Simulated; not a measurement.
## Run report: HgPb2Se3, geometry relaxation (part 1 of 2)

- system: HgPb2Se3 (Immm, 6 atoms in the cell)
- method: DFT, r2SCAN+rVV10, plane waves, PAW, no spin polarisation

The structure was built on a prototype by a generator; it need not be a known phase. The geometry comes from this level: PBEsol. Figures and captions count atoms from 1; the log counts them from 0 in places.

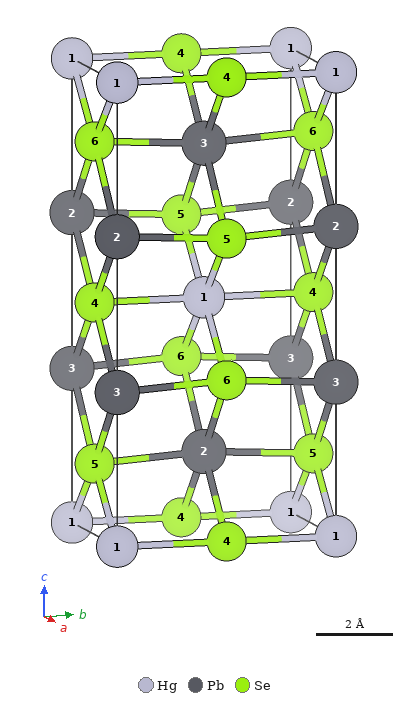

The input geometry (ball-and-stick view of the cell 2 times as large as that of the calculation, set on its symmetry axes, seen slightly off an axis; atoms are numbered from 1 in the order of the input). An atom can appear more than once, as a periodic image.

Input:
```yaml
crystal:
  lattice:
    - [-2.1033333691, 3.0302547408, 6.2410410223]
    - [2.1033333691, -3.0302547408, 6.2410410223]
    - [2.1033333691, 3.0302547408, -6.2410410223]
  atoms:
    - { symbol: Hg, position: [0.0, 0.0, 0.0] }
    - { symbol: Pb, position: [0.6678329837, 0.6678329837, 0.0] }
    - { symbol: Pb, position: [0.3321670163, 0.3321670163, 0.0] }
    - { symbol: Se, position: [0.5, 0.0, 0.5] }
    - { symbol: Se, position: [0.1526868727, 0.6526868727, 0.5] }
    - { symbol: Se, position: [0.8473131273, 0.3473131273, 0.5] }
kpoints:
  mp_grid: { grid: [6, 6, 6] }
hamiltonian:
  xc: r2scan
  dispersion: rvv10
scf:
  occupations: { method: fermi_dirac, width: 0.03 }
relax:
  f_tol: 0.01
  cell: {}
  max_steps: 120
output:
  write_density: true
  write_potential: true
  elf: true
  volumetric_format: npy
```

Launch command:
```bash
dft run input.yaml --threads 2 --pin off --max-ram 2211MiB --backend cpu --events-out ev --progress --plain --runs-dir out
```

The program's output:
```
Engine: dft, aarch64-unknown-linux-gnu
Pseudopotentials: kind: paw
Pseudopotential: Hg, paw, valence charge 20, recommended cutoff 500 eV (meta_gga), Hg.paw
Pseudopotential: Pb, paw, valence charge 14, recommended cutoff 500 eV (meta_gga), Pb.paw
Pseudopotential: Se, paw, valence charge 16, recommended cutoff 500 eV (meta_gga), Se.paw
Functional definition: r2SCAN+rVV10
  parameter k0 = 0.174
  parameter k1 = 0.065
  parameter a1 = 4.9479
  exchange = r2scan_x(k0 = k0, k1 = k1, a1 = a1)
  correlation = r2scan_c + rvv10(11.95, 0.0093)
Crystal: 6 atoms, lattice volume = 159.112 Å³
Basis set: ecut = 500 eV, 4051 PW (Γ), exchange–correlation on 240×240×240 points (64 copies of the dense FFT grid, shifted against one another)
Bands: 58, of which v1, the nominal top of the filled ones, is band 48 counted from 1 (47 counted from 0)
Symmetry: 8 space group operations
Space group: Immm (ITA 71), of the structure as read, at distance tolerance 5.4e-5 Å
k-points: 46 of 216
Non-local potential: Hg, projectors of the file, l = 0: 3, l = 1: 2, l = 2: 2, l = 3: 1
Non-local potential: Pb, projectors of the file, l = 0: 2, l = 1: 2, l = 2: 2, l = 3: 2
Non-local potential: Se, projectors of the file, l = 0: 2, l = 1: 2, l = 2: 3, l = 3: 1
PAW form: soft (Blöchl's): semilocal exchange-correlation on the pseudo side does not see the compensation charge
rVV10 density: all electrons in the spheres
PAW frozen core: Hg, regenerated for the run's functional (the file was generated under x = pbe(κ = 0.804, μ = 0.2195149727645171), c = pbe(β = 0.06672455060314922))
PAW frozen core: Pb, regenerated for the run's functional (the file was generated under x = pbe(κ = 0.804, μ = 0.2195149727645171), c = pbe(β = 0.06672455060314922))
PAW frozen core: Se, regenerated for the run's functional (the file was generated under x = pbe(κ = 0.804, μ = 0.2195149727645171), c = pbe(β = 0.06672455060314922))
PAW one-centre angular grid: Hg, 590 points (default); XC on 160 Gauss nodes
PAW one-centre angular grid: Pb, 590 points (default); XC on 160 Gauss nodes
PAW one-centre angular grid: Se, 590 points (default); XC on 160 Gauss nodes
Initial density: superposition of atomic densities (neutral atoms: chi_scale 0, normalization atom), corrected by the library's trained network
Initial wavefunctions: pseudopotential atomic-orbital guess
Functional: x = r2scan, c = r2scan + rvv10(b = 11.95, C = 0.0093); τ floored in thin density (d = 2e-4 eV/Å³)
SCF iter   1: F=—  HF=-54093.063707 eV  |F-HF|=—  |Δ(HF+E_count)|=         —  Δρ=6.27e-3  dr2=5.04e-2  dr2_τ=3.07e-2  ethr=1.77e-3  ⟨swp⟩=6.4  Hψ=9656  notcnv=0  defer=15
preconditioner: auto → Kerker (q_TF=auto, 2.508 Å⁻¹)  [metal: Δε(μ)=0.039 eV  Ē_g=14.226 eV  σ=0.030 eV  W_gap=0.32  n_scr=38 (ndim 8)  ℏωp=22.4 eV  f_vac=0.024  D(μ)=0.52/eV (n_scr^D=0)]
SCF iter   2: F=—  HF=-54093.083126 eV  |F-HF|=—  |Δ(HF+E_count)|=   1.94e-2  Δρ=3.41e-3  dr2=1.64e-2  dr2_τ=1.08e-3  ethr=5.25e-5  ⟨swp⟩=3.1  Hψ=5545  notcnv=0  defer=121
SCF iter   3: F=—  HF=-54093.083363 eV  |F-HF|=—  |Δ(HF+E_count)|=   2.37e-4  Δρ=1.07e-3  dr2=2.62e-3  dr2_τ=5.94e-5  ethr=1.70e-5  ⟨swp⟩=2.0  Hψ=4220  notcnv=0  defer=121
SCF iter   4: F=—  HF=-54093.083463 eV  |F-HF|=—  |Δ(HF+E_count)|=   9.98e-5  Δρ=3.61e-4  dr2=2.23e-4  dr2_τ=1.45e-5  ethr=2.73e-6  ⟨swp⟩=2.0  Hψ=3577  notcnv=0  defer=121
SCF iter   5: F=—  HF=-54093.083480 eV  |F-HF|=—  |Δ(HF+E_count)|=   1.74e-5  Δρ=1.19e-4  dr2=3.27e-5  dr2_τ=7.88e-7  ethr=2.32e-7  ⟨swp⟩=2.0  Hψ=4573  notcnv=0  defer=121
SCF iter   6: F=—  HF=-54093.083455 eV  |F-HF|=—  |Δ(HF+E_count)|=   2.54e-5  Δρ=3.48e-5  dr2=4.59e-6  dr2_τ=1.11e-7  ethr=3.41e-8  ⟨swp⟩=2.0  Hψ=4113  notcnv=0  defer=121
SCF iter   7: F=—  HF=-54093.083454 eV  |F-HF|=—  |Δ(HF+E_count)|=   7.20e-7  Δρ=1.88e-5  dr2=1.68e-6  dr2_τ=1.33e-8  ethr=4.78e-9  ⟨swp⟩=2.0  Hψ=4111  notcnv=0  defer=121
SCF iter   8: F=—  HF=-54093.083454 eV  |F-HF|=—  |Δ(HF+E_count)|=   2.18e-7  Δρ=7.49e-6  dr2=1.91e-7  dr2_τ=6.03e-9  ethr=1.75e-9  ⟨swp⟩=2.0  Hψ=4573  notcnv=0  defer=121
SCF iter   9: F=-54093.083454 eV  HF=-54093.083454 eV  |F-HF|=4.92e-9  |Δ(HF+E_count)|=   1.43e-8  Δρ=3.01e-6  dr2=1.84e-8  dr2_τ=7.52e-10  ethr=1.04e-10  ⟨swp⟩=8.4  Hψ=16765  notcnv=0
SCF 1 converged in 9 iterations: F = -54093.083454 eV  dr2 = 1.84e-8
  greatest PAW one-centre occupation: 1.001 electrons in one spin orbital (limit 2), on the Hg atom at site 0 (counted from 0), in its partial waves of l = 0
relax step   1: F+E_penalty+E_count = -54093.08345390 eV  Δ(F+E_penalty+E_count) = +0.000e0 eV  max|allowed force component| = 2.579e-2 eV/Å  Δτ_max = 0.0000 Å  P = +1.060 GPa  Ω = 159.112 Å³  (9 SCF iters, dr2 threshold 1.00e-7 eV, accepted)
Crystal: 6 atoms, lattice volume = 164.197 Å³
Basis set: ecut = 500 eV, 4179 PW (Γ), exchange–correlation on 240×240×240 points (64 copies of the dense FFT grid, shifted against one another)
rVV10 density: all electrons in the spheres
Initial density: handed on by an earlier stage of this run
Initial wavefunctions: those handed on with the density
iter 1 solved again at ethr=5.97e-6 eV; its pass at ethr=3.10e-3 eV (dr2=5.73e-3 eV) is discarded
SCF iter   1: F=—  HF=-54093.002041 eV  |F-HF|=—  |Δ(HF+E_count)|=         —  Δρ=1.47e-3  dr2=5.46e-3  dr2_τ=5.41e-2  ethr=5.97e-6  ⟨swp⟩=2.8  Hψ=12096  notcnv=0
preconditioner: auto → Kerker (q_TF=auto, 2.495 Å⁻¹)  [metal: Δε(μ)=0.005 eV  Ē_g=14.042 eV  σ=0.030 eV  W_gap=0.04  n_scr=38 (ndim 8)  ℏωp=22.1 eV  f_vac=0.033  D(μ)=0.54/eV (n_scr^D=0)]
SCF iter   2: F=—  HF=-54093.087546 eV  |F-HF|=—  |Δ(HF+E_count)|=   8.55e-2  Δρ=6.92e-4  dr2=1.18e-3  dr2_τ=1.18e-4  ethr=5.69e-6  ⟨swp⟩=2.8  Hψ=5493  notcnv=0
SCF iter   3: F=—  HF=-54093.087400 eV  |F-HF|=—  |Δ(HF+E_count)|=   1.46e-4  Δρ=4.72e-4  dr2=6.33e-4  dr2_τ=1.13e-5  ethr=1.23e-6  ⟨swp⟩=1.0  Hψ=2668  notcnv=0
SCF iter   4: F=—  HF=-54093.087315 eV  |F-HF|=—  |Δ(HF+E_count)|=   8.51e-5  Δρ=1.51e-4  dr2=8.74e-5  dr2_τ=1.27e-6  ethr=6.59e-7  ⟨swp⟩=2.5  Hψ=4372  notcnv=0
SCF iter   5: F=—  HF=-54093.087263 eV  |F-HF|=—  |Δ(HF+E_count)|=   5.24e-5  Δρ=9.51e-5  dr2=1.77e-5  dr2_τ=1.16e-6  ethr=9.10e-8  ⟨swp⟩=2.0  Hψ=4694  notcnv=0
SCF iter   6: F=—  HF=-54093.087263 eV  |F-HF|=—  |Δ(HF+E_count)|=   4.72e-7  Δρ=4.02e-5  dr2=3.18e-6  dr2_τ=8.80e-8  ethr=1.84e-8  ⟨swp⟩=2.0  Hψ=3275  notcnv=0
SCF iter   7: F=—  HF=-54093.087263 eV  |F-HF|=—  |Δ(HF+E_count)|=   2.39e-7  Δρ=1.75e-5  dr2=8.12e-7  dr2_τ=1.51e-8  ethr=3.32e-9  ⟨swp⟩=2.0  Hψ=3416  notcnv=0
SCF iter   8: F=-54093.087263 eV  HF=-54093.087263 eV  |F-HF|=1.29e-7  |Δ(HF+E_count)|=   2.24e-9  Δρ=7.75e-6  dr2=1.68e-7  dr2_τ=4.47e-9  ethr=6.25e-10  ⟨swp⟩=8.6  Hψ=17208  notcnv=0
SCF 2 converged in 8 iterations: F = -54093.087263 eV  dr2 = 1.68e-7
  Residual-converged pass: ⟨swp⟩=1.0  Hψ=2853  notcnv=0  max |occ|·‖R‖ = 7.0e-9 eV (tolerance 1.0e-8 eV)  dr2=1.68e-7  dr2_τ=4.47e-9  dr2_onsite=7.56e-8  max |Δocc| = 6.2e-11
relax step   2: F+E_penalty+E_count = -54093.08726317 eV  Δ(F+E_penalty+E_count) = -3.809e-3 eV  max|allowed force component| = 2.184e-2 eV/Å  Δτ_max = 0.0121 Å  P = -0.754 GPa  Ω = 164.197 Å³  energy of the carried Pulay correction = -5.145e-4 eV  (8 SCF iters, dr2 threshold 6.00e-7 eV, accepted)
Crystal: 6 atoms, lattice volume = 162.059 Å³
Basis set: ecut = 500 eV, 4119 PW (Γ), exchange–correlation on 240×240×240 points (64 copies of the dense FFT grid, shifted against one another)
rVV10 density: all electrons in the spheres
iter 1 solved again at ethr=9.79e-7 eV; its pass at ethr=3.10e-3 eV (dr2=9.40e-4 eV) is discarded
SCF iter   1: F=—  HF=-54093.078169 eV  |F-HF|=—  |Δ(HF+E_count)|=         —  Δρ=5.54e-4  dr2=8.03e-4  dr2_τ=8.72e-3  ethr=9.79e-7  ⟨swp⟩=3.0  Hψ=11828  notcnv=0
preconditioner: auto → Kerker (q_TF=auto, 2.500 Å⁻¹)  [metal: Δε(μ)=0.038 eV  Ē_g=14.113 eV  σ=0.030 eV  W_gap=0.30  n_scr=38 (ndim 8)  ℏωp=22.2 eV  f_vac=0.027  D(μ)=0.54/eV (n_scr^D=0)]
SCF iter   2: F=—  HF=-54093.092866 eV  |F-HF|=—  |Δ(HF+E_count)|=   1.47e-2  Δρ=2.76e-4  dr2=1.71e-4  dr2_τ=1.87e-5  ethr=8.37e-7  ⟨swp⟩=2.2  Hψ=5333  notcnv=0
SCF iter   3: F=—  HF=-54093.092822 eV  |F-HF|=—  |Δ(HF+E_count)|=   4.40e-5  Δρ=1.88e-4  dr2=8.91e-5  dr2_τ=1.92e-6  ethr=1.78e-7  ⟨swp⟩=1.0  Hψ=2668  notcnv=0
SCF iter   4: F=—  HF=-54093.092814 eV  |F-HF|=—  |Δ(HF+E_count)|=   8.71e-6  Δρ=5.76e-5  dr2=1.16e-5  dr2_τ=1.82e-7  ethr=9.29e-8  ⟨swp⟩=2.7  Hψ=4531  notcnv=0
SCF iter   5: F=—  HF=-54093.092811 eV  |F-HF|=—  |Δ(HF+E_count)|=   2.29e-6  Δρ=3.45e-5  dr2=2.23e-6  dr2_τ=1.64e-7  ethr=1.21e-8  ⟨swp⟩=2.0  Hψ=4694  notcnv=0
SCF iter   6: F=-54093.092811 eV  HF=-54093.092812 eV  |F-HF|=8.00e-8  |Δ(HF+E_count)|=   7.80e-8  Δρ=1.42e-5  dr2=3.96e-7  dr2_τ=1.11e-8  ethr=6.25e-10  ⟨swp⟩=8.9  Hψ=19198  notcnv=0
SCF 3 converged in 6 iterations: F = -54093.092811 eV  dr2 = 3.96e-7
relax step   3: F+E_penalty+E_count = -54093.09281144 eV  Δ(F+E_penalty+E_count) = -5.548e-3 eV  max|allowed force component| = 4.150e-3 eV/Å  Δτ_max = 0.0042 Å  P = -0.028 GPa  Ω = 162.059 Å³  energy of the carried Pulay correction = -3.001e-4 eV  (6 SCF iters, dr2 threshold 6.00e-7 eV, accepted)
rVV10 density: all electrons in the spheres
Initial wavefunctions: pseudopotential atomic-orbital guess (no wavefunctions were taken with the density)
iter 1 solved again at ethr=4.22e-8 eV; its pass at ethr=3.10e-3 eV (dr2=4.05e-5 eV) is discarded
SCF iter   1: F=—  HF=-54093.093049 eV  |F-HF|=—  |Δ(HF+E_count)|=         —  Δρ=3.91e-5  dr2=5.21e-7  dr2_τ=1.10e-6  ethr=4.22e-8  ⟨swp⟩=3.7  Hψ=17928  notcnv=0
preconditioner: auto → Kerker (q_TF=auto, 2.500 Å⁻¹)  [metal: Δε(μ)=0.042 eV  Ē_g=14.107 eV  σ=0.030 eV  W_gap=0.34  n_scr=38 (ndim 8)  ℏωp=22.2 eV  f_vac=0.028  D(μ)=0.56/eV (n_scr^D=0)]
SCF iter   2: F=—  HF=-54093.093129 eV  |F-HF|=—  |Δ(HF+E_count)|=   7.99e-5  Δρ=2.04e-5  dr2=2.07e-7  dr2_τ=2.78e-7  ethr=5.43e-10  ⟨swp⟩=2.0  Hψ=4830  notcnv=0
SCF iter   3: F=—  HF=-54093.093131 eV  |F-HF|=—  |Δ(HF+E_count)|=   2.01e-6  Δρ=2.85e-6  dr2=3.15e-8  dr2_τ=1.07e-9  ethr=2.15e-10  ⟨swp⟩=2.0  Hψ=4786  notcnv=0
SCF iter   4: F=—  HF=-54093.093131 eV  |F-HF|=—  |Δ(HF+E_count)|=   1.94e-9  Δρ=1.34e-6  dr2=5.58e-9  dr2_τ=6.48e-10  ethr=3.28e-11  ⟨swp⟩=2.1  Hψ=4027  notcnv=0
SCF iter   5: F=—  HF=-54093.093131 eV  |F-HF|=—  |Δ(HF+E_count)|=   3.03e-9  Δρ=6.12e-7  dr2=1.31e-9  dr2_τ=1.23e-10  ethr=5.81e-12  ⟨swp⟩=2.0  Hψ=4694  notcnv=0
SCF iter   6: F=—  HF=-54093.093131 eV  |F-HF|=—  |Δ(HF+E_count)|=  7.28e-11  Δρ=2.72e-7  dr2=2.01e-10  dr2_τ=2.56e-11  ethr=1.36e-12  ⟨swp⟩=2.0  Hψ=4694  notcnv=0
SCF iter   7: F=-54093.093131 eV  HF=-54093.093131 eV  |F-HF|=7.28e-12  |Δ(HF+E_count)|=  1.60e-10  Δρ=6.06e-8  dr2=1.17e-11  dr2_τ=2.87e-13  ethr=1.00e-12  ⟨swp⟩=6.2  Hψ=11576  notcnv=0
SCF 4 converged in 7 iterations: F = -54093.093131 eV  dr2 = 1.17e-11
relax step   4: F+E_penalty+E_count = -54093.09313078 eV  Δ(F+E_penalty+E_count) = -3.193e-4 eV  max|allowed force component| = 4.235e-3 eV/Å  Δτ_max = 0.0000 Å  P = -0.025 GPa  Ω = 162.059 Å³  stress off target by 3.65e-2 GPa  SCF on the basis re-selected at this cell (its energy is not comparable with the rows above)  (7 SCF iters)
```

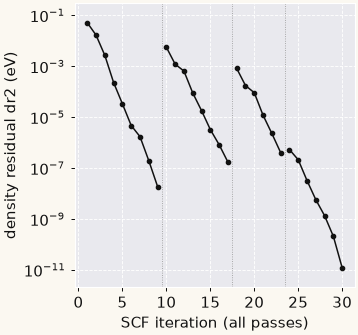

Convergence of the self-consistent field: density residual dr2 against the SCF iteration. The dotted lines part the SCF passes of the relaxation: geometry steps, rejected trials and re-solves on a re-selected basis. The passes take 9, 8, 6 and 7 iterations.

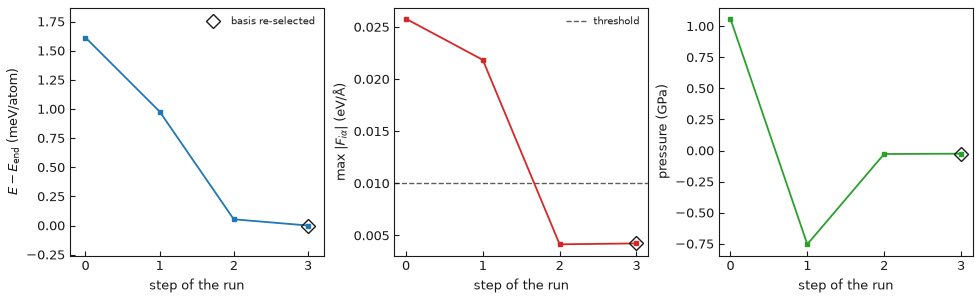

Progress of the relaxation, step by step (the first geometry is step 0 here and step 1 in the log).

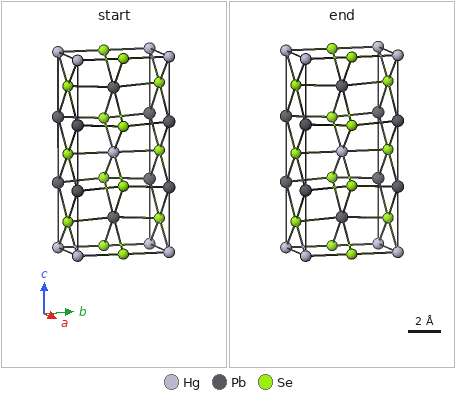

Before (left) and after (right) the relaxation, at one scale (ball-and-stick view of the cell 2 times as large as that of the calculation, set on its symmetry axes, seen slightly off an axis). The largest moves relative to the cell, 0.008 Å, are those of Pb2 and Pb3. By element the largest moves are Pb 0.008 Å, Se 0.004 Å. Hg stays in place. The volume changes by +1.9 %, with a 4.207 → 4.223 Å (+0.4 %), b 6.061 → 6.103 Å (+0.7 %), c 12.482 → 12.576 Å (+0.8 %). Among the contacts that change: Hg1–Se4 3.030 → 3.051 Å, Pb2–Se6 3.073 → 3.094 Å, Pb2–Se5 3.036 → 3.057 Å, Hg1–Se5 2.838 → 2.857 Å. The space group stays Immm (No. 71). After 2 geometry steps the energy has fallen by 1.6 meV per atom. Largest force component: 0.026 eV/Å at the start, 0.0042 eV/Å at the end. Pressure: 1.06 GPa at the start and −0.03 GPa at the end. A last SCF at the same geometry on a re-selected plane-wave basis shifts the energy by −0.1 meV per atom. (Atoms are counted from 1 in the order of the input.)

```
basis re-selected at this cell: Δ(F+E_penalty+E_count) = -3.193e-4 eV, ΔP = +0.003 GPa vs the last step (what re-selecting the basis moved, of the pressure what is left beyond the Pulay correction that the steps carried, after the strain that the cell walked since its last selection, with what the two solves' SCF thresholds leave and, on support functions, any second-order correction that the steps lacked; it is no measure of the basis error at this ecutwfc). This SCF's stress stands 3.65e-2 GPa from its target on what of the cell is left free (relax.cell.stress_tol is 5.00e-2 GPa) and its largest allowed force component is 4.24e-3 eV/Å (relax.f_tol is 1.00e-2 eV/Å): within both
SCF converged after 7 iterations
Free energy (F): -54093.093131 eV
Harris-Foulkes:  -54093.093131 eV  (|F-HF|=7.28e-12)
Internal energy: -54093.091491 eV  (E = F + TS)
E sigma→0 (E₀):  -54093.092311 eV
Entropy (-TS):   -0.001640 eV (-0.273 meV/atom)
Fermi energy:    9.424674 eV
--- Per-component energies (eV) ---
  E_band       = -1724.694264
  E_kinetic    = 1532.387862
  E_local      = -12410.716838  (includes V_loc(G=0)·N_el)
  E_nonlocal   = -1008.640187
  E_hartree    = 5759.918731
  E_xc         = -906.348697
  E_vxc        = -894.474525  (∫ρ·V_xc dr)
  E_paw        = -36609.982091  (= ΣΔE_a)
  E_vpaw       = -519.250215  (= ΣTr[D̂ρ^β])
  E_aug_tail   = -0.000252  (compensation charges beyond the density's cutoff)
  E_vtau       = 56.162420  (kinetic-family band-sum trace: ∫τ·v_τ [+ j·A + Jᵃ·Aᵃ] dr)
  E_ewald      = -10446.197785
  E_core_change = -3.512234  (= ΣΔE_core)
  E_smearing   = -0.001640  (= −TS)
  E_closure    = 0.000000  (closes the sum)
  Σ components = -54093.093131   (vs F -54093.093131, Δ=0.00e0)
--- Forces (eV/Å), atoms counted from 1 ---
  atom   1  Hg     0.00000000     0.00000000     0.00000000
  atom   2  Pb     0.00000000     0.00000000    -0.00079455
  atom   3  Pb     0.00000000     0.00000000     0.00079455
  atom   4  Se     0.00000000     0.00000000     0.00000000
  atom   5  Se     0.00000000     0.00000000    -0.00423511
  atom   6  Se     0.00000000     0.00000000     0.00423511
  max |Σ_I F_I| component: 8.67e-19 eV/Å
--- Stress (GPa, compression-positive) ---
       -0.036462       0.000000       0.000000
        0.000000      -0.008342       0.000000
        0.000000       0.000000      -0.030636
  P = ⅓ Tr σ = -0.0251 GPa (-0.251 kbar)
--- Band table (eV; the first three rows and the last of 46) ---
```

Time and hardware: the r2SCAN+rVV10 relaxation behind this (6 atoms in its input) needed 2.6 min (wall time) on 2 threads of Arm Neoverse V2, with a peak memory of 1.7 GiB. The host was shared with other jobs. The program was a development build.
